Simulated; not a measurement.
# Which shape does a chain of B atoms take?

Several starts are relaxed for a free B wire one or two atoms wide. Which ends lowest, and how do the shapes conduct?

How it was computed: unnamed code, plane waves with PAW datasets at the program's default cutoffs, Fermi-Dirac smearing of 0.05 eV, chains in boxes 7.5 Å wide or more, moments seeded when the perfect chain is relaxed. PBE, no spin-orbit coupling; each start relaxes its atoms and period within its symmetry. Energies are at zero smearing, an atom, against the lowest. Moments are absolute ones, the integral of |ρ↑ − ρ↓|.

Results:

```tsv
start	end shape	length an atom (Å)	shortest bond (Å)	moment an atom (μB)	energy (meV)	G (G₀)	gap (eV)
triangles	strip of triangles	0.80	1.61	0.00	0	2.00	0.00
zigzag	straight	1.55	1.55	0.00	1018	2.00	0.00
linear	straight	1.55	1.55	0.00	1020	2.00	0.00
dimer	straight	1.55	1.55	0.00	1020	2.00	0.00
```

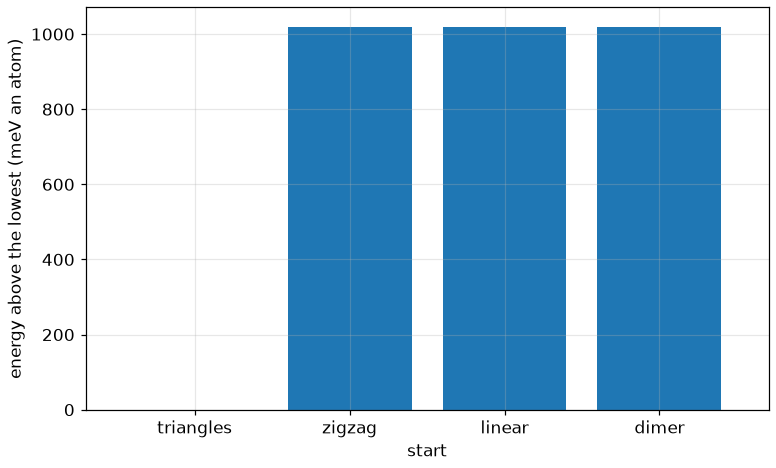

Energy of each relaxed start.

What this shows: The lowest energy comes from the triangles start, which ends as a strip of triangles, 1020 meV an atom under the linear chain with one atom a cell. The next lies 1018 meV higher (zigzag start). All conduct 2.00 G₀. Starts not in the table: antiparallel.

**Limits.** G is the ballistic value of the perfect, endless wire, half a G₀ a channel and spin, broadened at 300 K; a real contact scatters. Only planar forms with one or two atoms a cell were tried, each within the symmetry of its start; alternating bonds in a zigzag, helices and thicker wires were not. Meshes were fixed at the starting length, so energies are good to 15 or 20 meV and lengths to a few per cent; moments are the relaxation's, and the run that gives G can hold a somewhat different one. A wire pulled between tips is under tension, which favours longer forms than the free minimum. Series of this kind are told only where this holds: four starts or more, in boxes that share their narrower side and keep the chain far from its images. 25 of 55 did.

Wall times in the study that this comes from, which may hold more runs than are used here (B, cutoff 420 eV), on shared hosts:

| run | level | atoms | k-mesh | hardware | runs | wall time |
| --- | --- | --- | --- | --- | --- | --- |
| cell relaxation | PBE, spin-polarised | 1 | 1×1×52 | 4 threads of Arm Neoverse V1 | 1 | 2.8 s |
| SCF, transmission, bands and DOS | PBE | 1 | 1×1×52 | 4 threads of Arm Neoverse V1 | 1 | 4.7 s |
| cell relaxation | PBE, spin-polarised | 2 | 1×1×29 | 4 threads of Arm Neoverse V2 | 1 | 9.6 s |
| SCF, transmission, bands and DOS | PBE | 2 | 1×1×26 | 4 threads of Arm Neoverse V2 | 2 | 6.6 s each |
| cell relaxation | PBE, spin-polarised | 2 | 1×1×49 | 4 threads of Arm Neoverse V1 | 1 | 5.6 s |
| SCF, transmission, bands and DOS | PBE | 2 | 1×1×50 | 4 threads of Arm Neoverse V1 | 1 | 13 s |
| cell relaxation | PBE, spin-polarised | 2 | 1×1×26 | 4 threads of Arm Neoverse V2 | 1 | 5 s |

[Logs are printed without paths, hosts, clocks, repeated set-up lines and the standing remarks that a program may print on its own settings, such as how far it seeks lower states.]
